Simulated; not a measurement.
## Molecular dynamics, with input and output: C$_{3}$H$_{9}$N (part 1 of 2)

The run: molecular dynamics of C$_{3}$H$_{9}$N. Method and program: RKS r2SCAN/6-31G.

It belongs to a series of runs on one base structure; here: dynamics from the start. Figures and captions count atoms from 1; the log counts them from 0 in places.

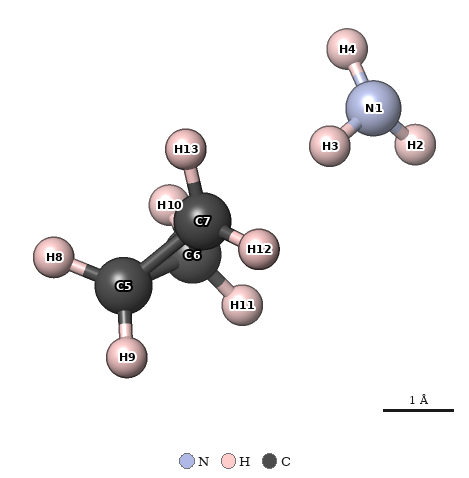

Figure 1. The input geometry (ball-and-stick view, seen at a tilt; atoms are numbered from 1 in the order of the input). Bond lengths as drawn: C–C 1.52 Å, C–H 1.09 Å and H–N 1.01 Å.

**Input**
```yaml
crystal:
  periodic: [false, false, false]
  atoms:
    - { symbol: "N", position_ang: [0.205949, -0.070286, -2.67353] }
    - { symbol: H, position_ang: [0.335084, -1.003409, -3.031594] }
    - { symbol: H, position_ang: [0.358857, 0.047538, -1.684987] }
    - { symbol: H, position_ang: [-0.566712, 0.444014, -3.065436] }
    - { symbol: C, position_ang: [-0.204063, 0.060365, 2.01937] }
    - { symbol: C, position_ang: [-0.42378, -0.525107, 0.639022] }
    - { symbol: C, position_ang: [0.515819, 0.658129, 0.825664] }
    - { symbol: H, position_ang: [-1.011689, 0.632237, 2.466009] }
    - { symbol: H, position_ang: [0.379842, -0.514228, 2.731862] }
    - { symbol: H, position_ang: [-1.37829, -0.350728, 0.151577] }
    - { symbol: H, position_ang: [0.012114, -1.495671, 0.41999] }
    - { symbol: H, position_ang: [1.584047, 0.485196, 0.732951] }
    - { symbol: H, position_ang: [0.192723, 1.632051, 0.469201] }
basis:
  gaussian: { orbitals: "6-31G" }
hamiltonian:
  xc: r2scan
md:
  timestep: 1.0
  n_steps: 150
  ensemble: nvt_langevin
  temperature: 300.0
  initial_velocities: maxwell_boltzmann
  seed: 911651
  friction: 0.005
  temperature_schedule:
    - { n_steps: 37, end_temperature: 300.0 }
    - { n_steps: 113, end_temperature: 75.0 }
scf:
  lower_state_search: "off"
```

Machine: 1 thread of an Arm (aarch64) CPU, shared host.

Launch command:
```bash
dft run input.yaml --threads 1 --pin off --max-ram 2048MiB --backend cpu --events-out ev --progress --plain --runs-dir out
```

**The program's output**
```
Engine: dft, aarch64-unknown-linux-gnu
Functional definition: r2SCAN
  parameter k0 = 0.174
  parameter k1 = 0.065
  parameter a1 = 4.9479
  exchange = r2scan_x(k0 = k0, k1 = k1, a1 = a1)
  correlation = r2scan_c
these checks for a lower state are left out or cut short: stability, starts, cluster_reference, orbital_swaps, neighbouring_geometries, increment
860 factors; integrals over basis functions are off by at most 1.8e-4 eV
mean field evaluation 1: about -4732.2818 eV, gradient 6.7e1 eV
mean field evaluation 2: about -4725.4706 eV, gradient 8.5e1 eV
mean field evaluation 4: about -4742.3080 eV, gradient 2.2e0 eV
mean field evaluation 8: about -4742.3082 eV, gradient 4.5e-2 eV
mean field evaluation 16: about -4742.3082 eV, gradient 2.5e-6 eV
mean field -4742.30820953 eV, -174.2766122484 hartree, gradient 2.5e-6 eV, S^2 0.000000; 0 other end points of the search recorded, 0 dependent functions left out
the calculation of the forces begins
reference -4742.30821660 eV, -174.2766125083 hartree; 17, 17 occupied and 37, 37 virtual orbitals, 860 factors
md step     0: t =     0.00 fs  T =   276.9 K (target 300.0 K)  F+E_penalty+E_count = -4742.30820953 eV  E_kin = 0.465336 eV  (14 SCF iters)
these checks for a lower state are left out or cut short: stability, starts, cluster_reference, orbital_swaps, neighbouring_geometries, increment
860 factors; integrals over basis functions are off by at most 1.8e-4 eV
mean field -4742.26581437 eV, -174.2750542550 hartree, gradient 2.7e-6 eV, S^2 0.000000; 0 other end points of the search recorded, 0 dependent functions left out
the calculation of the forces begins
reference -4742.26582145 eV, -174.2750545149 hartree; 17, 17 occupied and 37, 37 virtual orbitals, 860 factors
md step     1: t =     1.00 fs  T =   243.1 K (target 300.0 K)  F+E_penalty+E_count = -4742.26581437 eV  E_kin = 0.408549 eV  (17 SCF iters)
[... from here on the SCF iterations and repeated set-up lines of each step are left out, up to the last step ...]
md step     2: t =     2.00 fs  T =   214.3 K (target 300.0 K)  F+E_penalty+E_count = -4742.19015564 eV  E_kin = 0.360082 eV  (19 SCF iters)
md step     3: t =     3.00 fs  T =   204.4 K (target 300.0 K)  F+E_penalty+E_count = -4742.15058758 eV  E_kin = 0.343550 eV  (17 SCF iters)
md step     4: t =     4.00 fs  T =   192.8 K (target 300.0 K)  F+E_penalty+E_count = -4742.13763534 eV  E_kin = 0.324045 eV  (17 SCF iters)
md step     5: t =     5.00 fs  T =   161.0 K (target 300.0 K)  F+E_penalty+E_count = -4742.10251025 eV  E_kin = 0.270532 eV  (17 SCF iters)
md step     6: t =     6.00 fs  T =   139.1 K (target 300.0 K)  F+E_penalty+E_count = -4742.05176295 eV  E_kin = 0.233752 eV  (18 SCF iters)
md step     7: t =     7.00 fs  T =   114.4 K (target 300.0 K)  F+E_penalty+E_count = -4742.02824595 eV  E_kin = 0.192154 eV  (19 SCF iters)
md step     8: t =     8.00 fs  T =   123.1 K (target 300.0 K)  F+E_penalty+E_count = -4742.05199918 eV  E_kin = 0.206816 eV  (19 SCF iters)
md step     9: t =     9.00 fs  T =   136.0 K (target 300.0 K)  F+E_penalty+E_count = -4742.09755153 eV  E_kin = 0.228598 eV  (18 SCF iters)
md step    10: t =    10.00 fs  T =   147.5 K (target 300.0 K)  F+E_penalty+E_count = -4742.12704070 eV  E_kin = 0.247889 eV  (18 SCF iters)
md step    11: t =    11.00 fs  T =   165.9 K (target 300.0 K)  F+E_penalty+E_count = -4742.13915753 eV  E_kin = 0.278698 eV  (19 SCF iters)
md step    12: t =    12.00 fs  T =   183.1 K (target 300.0 K)  F+E_penalty+E_count = -4742.14879105 eV  E_kin = 0.307632 eV  (19 SCF iters)
md step    13: t =    13.00 fs  T =   189.1 K (target 300.0 K)  F+E_penalty+E_count = -4742.16037824 eV  E_kin = 0.317796 eV  (18 SCF iters)
md step    14: t =    14.00 fs  T =   185.2 K (target 300.0 K)  F+E_penalty+E_count = -4742.17253852 eV  E_kin = 0.311240 eV  (19 SCF iters)
md step    15: t =    15.00 fs  T =   179.1 K (target 300.0 K)  F+E_penalty+E_count = -4742.18200825 eV  E_kin = 0.301000 eV  (19 SCF iters)
md step    16: t =    16.00 fs  T =   188.0 K (target 300.0 K)  F+E_penalty+E_count = -4742.18536664 eV  E_kin = 0.315958 eV  (18 SCF iters)
md step    17: t =    17.00 fs  T =   193.1 K (target 300.0 K)  F+E_penalty+E_count = -4742.18140339 eV  E_kin = 0.324545 eV  (18 SCF iters)
md step    18: t =    18.00 fs  T =   185.9 K (target 300.0 K)  F+E_penalty+E_count = -4742.16799131 eV  E_kin = 0.312344 eV  (18 SCF iters)
md step    19: t =    19.00 fs  T =   174.9 K (target 300.0 K)  F+E_penalty+E_count = -4742.15348882 eV  E_kin = 0.293928 eV  (18 SCF iters)
md step    20: t =    20.00 fs  T =   171.9 K (target 300.0 K)  F+E_penalty+E_count = -4742.15151882 eV  E_kin = 0.288812 eV  (18 SCF iters)
md step    21: t =    21.00 fs  T =   168.1 K (target 300.0 K)  F+E_penalty+E_count = -4742.14992790 eV  E_kin = 0.282495 eV  (18 SCF iters)
md step    22: t =    22.00 fs  T =   163.8 K (target 300.0 K)  F+E_penalty+E_count = -4742.13100464 eV  E_kin = 0.275163 eV  (18 SCF iters)
md step    23: t =    23.00 fs  T =   159.6 K (target 300.0 K)  F+E_penalty+E_count = -4742.10388115 eV  E_kin = 0.268149 eV  (18 SCF iters)
md step    24: t =    24.00 fs  T =   164.3 K (target 300.0 K)  F+E_penalty+E_count = -4742.09017257 eV  E_kin = 0.276055 eV  (18 SCF iters)
md step    25: t =    25.00 fs  T =   171.4 K (target 300.0 K)  F+E_penalty+E_count = -4742.09030997 eV  E_kin = 0.288001 eV  (18 SCF iters)
md step    26: t =    26.00 fs  T =   161.7 K (target 300.0 K)  F+E_penalty+E_count = -4742.08345285 eV  E_kin = 0.271694 eV  (17 SCF iters)
md step    27: t =    27.00 fs  T =   155.7 K (target 300.0 K)  F+E_penalty+E_count = -4742.06196893 eV  E_kin = 0.261680 eV  (17 SCF iters)
md step    28: t =    28.00 fs  T =   152.6 K (target 300.0 K)  F+E_penalty+E_count = -4742.04238019 eV  E_kin = 0.256487 eV  (18 SCF iters)
md step    29: t =    29.00 fs  T =   153.6 K (target 300.0 K)  F+E_penalty+E_count = -4742.05551369 eV  E_kin = 0.258149 eV  (18 SCF iters)
md step    30: t =    30.00 fs  T =   177.7 K (target 300.0 K)  F+E_penalty+E_count = -4742.09248460 eV  E_kin = 0.298524 eV  (18 SCF iters)
md step    31: t =    31.00 fs  T =   183.1 K (target 300.0 K)  F+E_penalty+E_count = -4742.11762444 eV  E_kin = 0.307693 eV  (18 SCF iters)
md step    32: t =    32.00 fs  T =   191.6 K (target 300.0 K)  F+E_penalty+E_count = -4742.12225749 eV  E_kin = 0.321918 eV  (18 SCF iters)
md step    33: t =    33.00 fs  T =   201.5 K (target 300.0 K)  F+E_penalty+E_count = -4742.13545963 eV  E_kin = 0.338624 eV  (18 SCF iters)
md step    34: t =    34.00 fs  T =   218.9 K (target 300.0 K)  F+E_penalty+E_count = -4742.16126269 eV  E_kin = 0.367899 eV  (18 SCF iters)
md step    35: t =    35.00 fs  T =   216.4 K (target 300.0 K)  F+E_penalty+E_count = -4742.17306430 eV  E_kin = 0.363587 eV  (17 SCF iters)
md step    36: t =    36.00 fs  T =   216.0 K (target 300.0 K)  F+E_penalty+E_count = -4742.16135572 eV  E_kin = 0.363005 eV  (17 SCF iters)
md step    37: t =    37.00 fs  T =   198.1 K (target 300.0 K)  F+E_penalty+E_count = -4742.14176745 eV  E_kin = 0.332921 eV  (18 SCF iters)
md step    38: t =    38.00 fs  T =   181.1 K (target 299.0 K)  F+E_penalty+E_count = -4742.13293015 eV  E_kin = 0.304236 eV  (18 SCF iters)
md step    39: t =    39.00 fs  T =   183.9 K (target 297.0 K)  F+E_penalty+E_count = -4742.13364016 eV  E_kin = 0.309074 eV  (18 SCF iters)
md step    40: t =    40.00 fs  T =   170.8 K (target 295.0 K)  F+E_penalty+E_count = -4742.13303748 eV  E_kin = 0.287023 eV  (19 SCF iters)
md step    41: t =    41.00 fs  T =   164.4 K (target 293.0 K)  F+E_penalty+E_count = -4742.12686068 eV  E_kin = 0.276267 eV  (19 SCF iters)
md step    42: t =    42.00 fs  T =   161.3 K (target 291.0 K)  F+E_penalty+E_count = -4742.13190722 eV  E_kin = 0.271046 eV  (19 SCF iters)
md step    43: t =    43.00 fs  T =   165.5 K (target 289.0 K)  F+E_penalty+E_count = -4742.15365423 eV  E_kin = 0.278158 eV  (19 SCF iters)
md step    44: t =    44.00 fs  T =   182.3 K (target 287.1 K)  F+E_penalty+E_count = -4742.17450804 eV  E_kin = 0.306349 eV  (19 SCF iters)
md step    45: t =    45.00 fs  T =   182.7 K (target 285.1 K)  F+E_penalty+E_count = -4742.17188402 eV  E_kin = 0.306952 eV  (19 SCF iters)
md step    46: t =    46.00 fs  T =   161.7 K (target 283.1 K)  F+E_penalty+E_count = -4742.14836701 eV  E_kin = 0.271770 eV  (19 SCF iters)
md step    47: t =    47.00 fs  T =   139.1 K (target 281.1 K)  F+E_penalty+E_count = -4742.11835985 eV  E_kin = 0.233676 eV  (19 SCF iters)
md step    48: t =    48.00 fs  T =   126.7 K (target 279.1 K)  F+E_penalty+E_count = -4742.09099566 eV  E_kin = 0.212821 eV  (19 SCF iters)
md step    49: t =    49.00 fs  T =   111.7 K (target 277.1 K)  F+E_penalty+E_count = -4742.07131890 eV  E_kin = 0.187646 eV  (19 SCF iters)
md step    50: t =    50.00 fs  T =   106.5 K (target 275.1 K)  F+E_penalty+E_count = -4742.06371513 eV  E_kin = 0.178879 eV  (19 SCF iters)
md step    51: t =    51.00 fs  T =   111.6 K (target 273.1 K)  F+E_penalty+E_count = -4742.06242007 eV  E_kin = 0.187450 eV  (18 SCF iters)
md step    52: t =    52.00 fs  T =   118.2 K (target 271.1 K)  F+E_penalty+E_count = -4742.06697647 eV  E_kin = 0.198681 eV  (18 SCF iters)
md step    53: t =    53.00 fs  T =   129.2 K (target 269.1 K)  F+E_penalty+E_count = -4742.09083059 eV  E_kin = 0.217096 eV  (18 SCF iters)
md step    54: t =    54.00 fs  T =   146.7 K (target 267.1 K)  F+E_penalty+E_count = -4742.13392855 eV  E_kin = 0.246475 eV  (18 SCF iters)
md step    55: t =    55.00 fs  T =   167.9 K (target 265.2 K)  F+E_penalty+E_count = -4742.17262496 eV  E_kin = 0.282152 eV  (18 SCF iters)
md step    56: t =    56.00 fs  T =   183.8 K (target 263.2 K)  F+E_penalty+E_count = -4742.18648844 eV  E_kin = 0.308871 eV  (17 SCF iters)
md step    57: t =    57.00 fs  T =   183.6 K (target 261.2 K)  F+E_penalty+E_count = -4742.17511732 eV  E_kin = 0.308458 eV  (16 SCF iters)
md step    58: t =    58.00 fs  T =   172.6 K (target 259.2 K)  F+E_penalty+E_count = -4742.16085523 eV  E_kin = 0.290045 eV  (17 SCF iters)
md step    59: t =    59.00 fs  T =   176.3 K (target 257.2 K)  F+E_penalty+E_count = -4742.15559165 eV  E_kin = 0.296219 eV  (17 SCF iters)
md step    60: t =    60.00 fs  T =   164.7 K (target 255.2 K)  F+E_penalty+E_count = -4742.14364112 eV  E_kin = 0.276685 eV  (17 SCF iters)
md step    61: t =    61.00 fs  T =   138.4 K (target 253.2 K)  F+E_penalty+E_count = -4742.11695652 eV  E_kin = 0.232506 eV  (19 SCF iters)
md step    62: t =    62.00 fs  T =   126.6 K (target 251.2 K)  F+E_penalty+E_count = -4742.08719305 eV  E_kin = 0.212700 eV  (19 SCF iters)
md step    63: t =    63.00 fs  T =   124.6 K (target 249.2 K)  F+E_penalty+E_count = -4742.08087881 eV  E_kin = 0.209333 eV  (19 SCF iters)
md step    64: t =    64.00 fs  T =   139.7 K (target 247.2 K)  F+E_penalty+E_count = -4742.09963695 eV  E_kin = 0.234687 eV  (19 SCF iters)
md step    65: t =    65.00 fs  T =   150.6 K (target 245.2 K)  F+E_penalty+E_count = -4742.11945502 eV  E_kin = 0.252983 eV  (18 SCF iters)
md step    66: t =    66.00 fs  T =   153.9 K (target 243.3 K)  F+E_penalty+E_count = -4742.12490902 eV  E_kin = 0.258665 eV  (18 SCF iters)
md step    67: t =    67.00 fs  T =   152.7 K (target 241.3 K)  F+E_penalty+E_count = -4742.11829039 eV  E_kin = 0.256600 eV  (18 SCF iters)
md step    68: t =    68.00 fs  T =   150.4 K (target 239.3 K)  F+E_penalty+E_count = -4742.11257798 eV  E_kin = 0.252792 eV  (18 SCF iters)
md step    69: t =    69.00 fs  T =   161.2 K (target 237.3 K)  F+E_penalty+E_count = -4742.10840212 eV  E_kin = 0.270847 eV  (18 SCF iters)
md step    70: t =    70.00 fs  T =   159.8 K (target 235.3 K)  F+E_penalty+E_count = -4742.09373018 eV  E_kin = 0.268496 eV  (17 SCF iters)
md step    71: t =    71.00 fs  T =   145.3 K (target 233.3 K)  F+E_penalty+E_count = -4742.06829468 eV  E_kin = 0.244080 eV  (17 SCF iters)
md step    72: t =    72.00 fs  T =   131.7 K (target 231.3 K)  F+E_penalty+E_count = -4742.05254761 eV  E_kin = 0.221364 eV  (18 SCF iters)
md step    73: t =    73.00 fs  T =   156.2 K (target 229.3 K)  F+E_penalty+E_count = -4742.07109358 eV  E_kin = 0.262554 eV  (18 SCF iters)
md step    74: t =    74.00 fs  T =   194.3 K (target 227.3 K)  F+E_penalty+E_count = -4742.11101788 eV  E_kin = 0.326475 eV  (18 SCF iters)
md step    75: t =    75.00 fs  T =   217.5 K (target 225.3 K)  F+E_penalty+E_count = -4742.13557522 eV  E_kin = 0.365556 eV  (16 SCF iters)
md step    76: t =    76.00 fs  T =   223.3 K (target 223.3 K)  F+E_penalty+E_count = -4742.14896845 eV  E_kin = 0.375221 eV  (17 SCF iters)
md step    77: t =    77.00 fs  T =   234.1 K (target 221.3 K)  F+E_penalty+E_count = -4742.17127955 eV  E_kin = 0.393301 eV  (18 SCF iters)
md step    78: t =    78.00 fs  T =   245.5 K (target 219.4 K)  F+E_penalty+E_count = -4742.19426160 eV  E_kin = 0.412570 eV  (18 SCF iters)
md step    79: t =    79.00 fs  T =   235.5 K (target 217.4 K)  F+E_penalty+E_count = -4742.18128636 eV  E_kin = 0.395653 eV  (17 SCF iters)
md step    80: t =    80.00 fs  T =   203.1 K (target 215.4 K)  F+E_penalty+E_count = -4742.12619070 eV  E_kin = 0.341367 eV  (17 SCF iters)
md step    81: t =    81.00 fs  T =   165.2 K (target 213.4 K)  F+E_penalty+E_count = -4742.06741858 eV  E_kin = 0.277569 eV  (18 SCF iters)
md step    82: t =    82.00 fs  T =   145.7 K (target 211.4 K)  F+E_penalty+E_count = -4742.03714419 eV  E_kin = 0.244907 eV  (18 SCF iters)
md step    83: t =    83.00 fs  T =   148.5 K (target 209.4 K)  F+E_penalty+E_count = -4742.03199398 eV  E_kin = 0.249453 eV  (18 SCF iters)
md step    84: t =    84.00 fs  T =   150.7 K (target 207.4 K)  F+E_penalty+E_count = -4742.03314962 eV  E_kin = 0.253193 eV  (18 SCF iters)
md step    85: t =    85.00 fs  T =   152.7 K (target 205.4 K)  F+E_penalty+E_count = -4742.02913970 eV  E_kin = 0.256607 eV  (18 SCF iters)
md step    86: t =    86.00 fs  T =   161.3 K (target 203.4 K)  F+E_penalty+E_count = -4742.03954737 eV  E_kin = 0.270962 eV  (18 SCF iters)
md step    87: t =    87.00 fs  T =   189.3 K (target 201.4 K)  F+E_penalty+E_count = -4742.08361106 eV  E_kin = 0.318025 eV  (18 SCF iters)
md step    88: t =    88.00 fs  T =   225.1 K (target 199.4 K)  F+E_penalty+E_count = -4742.13938227 eV  E_kin = 0.378277 eV  (18 SCF iters)
md step    89: t =    89.00 fs  T =   224.0 K (target 197.5 K)  F+E_penalty+E_count = -4742.15994029 eV  E_kin = 0.376465 eV  (18 SCF iters)
md step    90: t =    90.00 fs  T =   207.3 K (target 195.5 K)  F+E_penalty+E_count = -4742.13840376 eV  E_kin = 0.348328 eV  (18 SCF iters)
md step    91: t =    91.00 fs  T =   194.5 K (target 193.5 K)  F+E_penalty+E_count = -4742.10071857 eV  E_kin = 0.326858 eV  (18 SCF iters)
md step    92: t =    92.00 fs  T =   190.7 K (target 191.5 K)  F+E_penalty+E_count = -4742.07505439 eV  E_kin = 0.320459 eV  (18 SCF iters)
md step    93: t =    93.00 fs  T =   185.9 K (target 189.5 K)  F+E_penalty+E_count = -4742.08204753 eV  E_kin = 0.312457 eV  (17 SCF iters)
md step    94: t =    94.00 fs  T =   193.4 K (target 187.5 K)  F+E_penalty+E_count = -4742.10300886 eV  E_kin = 0.324996 eV  (18 SCF iters)
md step    95: t =    95.00 fs  T =   189.0 K (target 185.5 K)  F+E_penalty+E_count = -4742.10263427 eV  E_kin = 0.317562 eV  (17 SCF iters)
md step    96: t =    96.00 fs  T =   179.7 K (target 183.5 K)  F+E_penalty+E_count = -4742.07534796 eV  E_kin = 0.302037 eV  (18 SCF iters)
md step    97: t =    97.00 fs  T =   170.7 K (target 181.5 K)  F+E_penalty+E_count = -4742.05782585 eV  E_kin = 0.286773 eV  (18 SCF iters)
md step    98: t =    98.00 fs  T =   199.7 K (target 179.5 K)  F+E_penalty+E_count = -4742.08877962 eV  E_kin = 0.335599 eV  (18 SCF iters)
md step    99: t =    99.00 fs  T =   224.9 K (target 177.5 K)  F+E_penalty+E_count = -4742.13193763 eV  E_kin = 0.378000 eV  (18 SCF iters)
md step   100: t =   100.00 fs  T =   221.2 K (target 175.6 K)  F+E_penalty+E_count = -4742.12628904 eV  E_kin = 0.371759 eV  (17 SCF iters)
md step   101: t =   101.00 fs  T =   182.2 K (target 173.6 K)  F+E_penalty+E_count = -4742.07348531 eV  E_kin = 0.306104 eV  (18 SCF iters)
md step   102: t =   102.00 fs  T =   160.6 K (target 171.6 K)  F+E_penalty+E_count = -4742.02901041 eV  E_kin = 0.269799 eV  (18 SCF iters)
md step   103: t =   103.00 fs  T =   148.8 K (target 169.6 K)  F+E_penalty+E_count = -4742.02967585 eV  E_kin = 0.250053 eV  (18 SCF iters)
md step   104: t =   104.00 fs  T =   157.6 K (target 167.6 K)  F+E_penalty+E_count = -4742.05659636 eV  E_kin = 0.264767 eV  (18 SCF iters)
md step   105: t =   105.00 fs  T =   173.4 K (target 165.6 K)  F+E_penalty+E_count = -4742.07228372 eV  E_kin = 0.291381 eV  (18 SCF iters)
md step   106: t =   106.00 fs  T =   171.3 K (target 163.6 K)  F+E_penalty+E_count = -4742.05721792 eV  E_kin = 0.287839 eV  (18 SCF iters)
md step   107: t =   107.00 fs  T =   162.4 K (target 161.6 K)  F+E_penalty+E_count = -4742.03909016 eV  E_kin = 0.272837 eV  (18 SCF iters)
md step   108: t =   108.00 fs  T =   177.7 K (target 159.6 K)  F+E_penalty+E_count = -4742.06477488 eV  E_kin = 0.298552 eV  (18 SCF iters)
md step   109: t =   109.00 fs  T =   201.7 K (target 157.6 K)  F+E_penalty+E_count = -4742.11700709 eV  E_kin = 0.338902 eV  (18 SCF iters)
md step   110: t =   110.00 fs  T =   193.9 K (target 155.6 K)  F+E_penalty+E_count = -4742.12976887 eV  E_kin = 0.325861 eV  (17 SCF iters)
md step   111: t =   111.00 fs  T =   172.7 K (target 153.7 K)  F+E_penalty+E_count = -4742.09662926 eV  E_kin = 0.290143 eV  (18 SCF iters)
md step   112: t =   112.00 fs  T =   158.9 K (target 151.7 K)  F+E_penalty+E_count = -4742.06646213 eV  E_kin = 0.267080 eV  (18 SCF iters)
md step   113: t =   113.00 fs  T =   163.1 K (target 149.7 K)  F+E_penalty+E_count = -4742.07486346 eV  E_kin = 0.274088 eV  (17 SCF iters)
md step   114: t =   114.00 fs  T =   182.8 K (target 147.7 K)  F+E_penalty+E_count = -4742.10764362 eV  E_kin = 0.307208 eV  (18 SCF iters)
md step   115: t =   115.00 fs  T =   191.2 K (target 145.7 K)  F+E_penalty+E_count = -4742.12312234 eV  E_kin = 0.321362 eV  (17 SCF iters)
md step   116: t =   116.00 fs  T =   173.3 K (target 143.7 K)  F+E_penalty+E_count = -4742.10337719 eV  E_kin = 0.291236 eV  (19 SCF iters)
```

Timing: the r2SCAN/6-31G dynamics run behind this (13 atoms in its input) took 6.2 min (wall time) on one thread (processor not recorded). The program was a development build.
